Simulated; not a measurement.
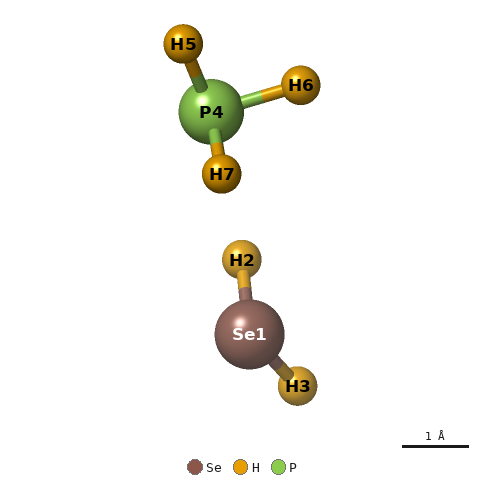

Source: calculation with the program.

Atoms carry their numbers in the input. Geometry: a pair of rigid molecules at a changed separation.

> Describe the coordination of atom 1.

Se1 has 2 neighbours (H2 at 1.47, H3 at 1.47 Å); the arrangement is bent.

> Describe the coordination of atom 4.

P4 has 3 neighbours (H5 at 1.42, H6 at 1.42, H7 at 1.42 Å); the arrangement is trigonal pyramidal.

Timing: the PBE-D4/def2-TZVPPD run behind this (7 atoms in its input) took 1.9 s of wall time on 2 threads (processor not recorded). The program was a development build.
